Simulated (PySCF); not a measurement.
# Run report: SiCl4, core-level calculation

The run: core-level calculation of SiCl4, SMILES Cl[Si](Cl)(Cl)Cl. Method and program: delta-SCF UKS HF, pcX-2 on the ionised atom, pcseg-1 elsewhere, spin-free X2C (PySCF 2.14.0).

Figures and captions count atoms from 1; the log counts them from 0 in places.

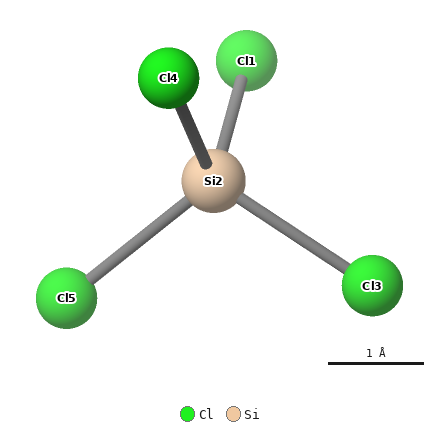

Fig. 1: The structure as given in the input (ball-and-stick view, seen at a tilt; atoms are numbered from 1 in the order of the input).

## Summary

| quantity | value |
| --- | --- |
| outcome | converged |
| hardware | 1 CPU thread, shared host |
| wall time | 11 s |
| peak memory | 0.48 GiB |

## Input file
```
{"job": {"kind": "xps", "xc": "HF"}, "charge": 0, "multiplicity": 1}
Cl    -1.969355     0.288746     0.370466
Si     0.007932    -0.012298    -0.003707
Cl     0.993858     1.765241     0.094637
Cl     0.769656    -1.290840     1.382964
Cl     0.228785    -0.817329    -1.859550
```

The first line tells a small driver script what to run in PySCF; the rest is the geometry in Å.

Command:
```bash
OMP_NUM_THREADS=1 python <driver script> task.json out
```

## Log
```
ground state, core basis on atom 0 (Cl), 132 functions
  cycle   1  E = -2132.67137303  |g| = 5.57e-01
  cycle   2  E = -2132.73745029  |g| = 3.46e-01
  cycle   3  E = -2132.76988217  |g| = 3.24e-02
  cycle   4  E = -2132.77051272  |g| = 7.58e-03
  cycle   5  E = -2132.77055202  |g| = 1.73e-03
  cycle   6  E = -2132.77055394  |g| = 4.23e-04
  E(ground) = -2132.77055394 Eh
hole in Cl 1s of atom 0
  cycle   1  E = -2027.52435768  |g| = 5.42e+00
  cycle   2  E = -2028.62634069  |g| = 1.14e+00
  cycle   3  E = -2028.74169706  |g| = 1.04e-01
  cycle   4  E = -2028.74373484  |g| = 1.40e-02
  cycle   5  E = -2028.74382348  |g| = 4.45e-03
  cycle   6  E = -2028.74383793  |g| = 1.71e-03
  cycle   7  E = -2028.74384093  |g| = 5.45e-04
  cycle   8  E = -2028.74384140  |g| = 1.66e-04
  E(ion) = -2028.74384140 Eh   <S^2> = 0.7527   hole on atom = 1.000   binding energy = 2830.711 eV
hole in Cl 2p of atom 0
  cycle   1  E = -2124.70516305  |g| = 1.63e+00
  cycle   2  E = -2125.10904509  |g| = 5.56e-01
  cycle   3  E = -2125.15639042  |g| = 3.01e-02
  cycle   4  E = -2125.15689464  |g| = 1.21e-02
  cycle   5  E = -2125.15700485  |g| = 5.64e-03
  cycle   6  E = -2125.15704222  |g| = 2.21e-03
  cycle   7  E = -2125.15704997  |g| = 7.05e-04
  cycle   8  E = -2125.15705089  |g| = 2.65e-04
  E(ion) = -2125.15705089 Eh   <S^2> = 0.7586   hole on atom = 1.001   binding energy = 207.174 eV
  2p3/2 = 206.617 eV   2p1/2 = 208.223 eV
ground state, core basis on atom 1 (Si), 132 functions
  cycle   1  E = -2132.66687311  |g| = 7.95e-02
  cycle   2  E = -2132.66733132  |g| = 1.70e-02
  cycle   3  E = -2132.66738689  |g| = 7.78e-03
  cycle   4  E = -2132.66740422  |g| = 1.20e-03
  cycle   5  E = -2132.66740515  |g| = 3.23e-04
  E(ground) = -2132.66740515 Eh
hole in Si 1s of atom 1
  cycle   1  E = -2063.54617999  |g| = 4.32e+00
  cycle   2  E = -2064.33856451  |g| = 1.17e+00
  cycle   3  E = -2064.54952738  |g| = 3.18e-01
  cycle   4  E = -2064.60033494  |g| = 7.67e-02
  cycle   5  E = -2064.60376903  |g| = 9.21e-03
  cycle   6  E = -2064.60391773  |g| = 2.96e-03
  cycle   7  E = -2064.60393883  |g| = 1.18e-03
  cycle   8  E = -2064.60394218  |g| = 6.40e-04
  cycle   9  E = -2064.60394349  |g| = 1.88e-04
  E(ion) = -2064.60394349 Eh   <S^2> = 0.7548   hole on atom = 1.000   binding energy = 1852.101 eV
hole in Si 2p of atom 1
  cycle   1  E = -2128.27124211  |g| = 1.23e+00
  cycle   2  E = -2128.46115278  |g| = 6.14e-01
  cycle   3  E = -2128.59178945  |g| = 1.34e-01
  cycle   4  E = -2128.60160879  |g| = 2.41e-02
  cycle   5  E = -2128.60218401  |g| = 7.24e-03
  cycle   6  E = -2128.60230287  |g| = 2.78e-03
  cycle   7  E = -2128.60232224  |g| = 1.37e-03
  cycle   8  E = -2128.60232807  |g| = 4.92e-04
  E(ion) = -2128.60232807 Eh   <S^2> = 0.7598   hole on atom = 1.002   binding energy = 110.616 eV
  2p3/2 = 110.418 eV   2p1/2 = 111.014 eV
```

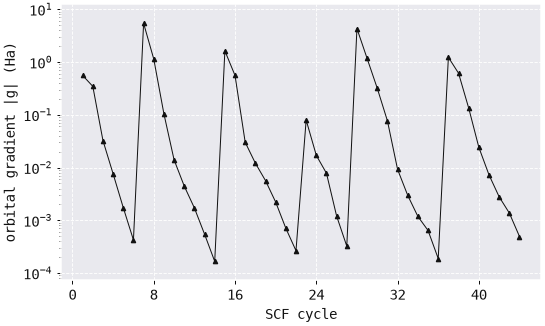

Fig. 2: Convergence of the self-consistent field: orbital gradient |g| against the SCF cycle. All cycles printed in the log are drawn one after another.

Hardware used: one thread of Arm Neoverse V2. The machine was shared with other jobs.
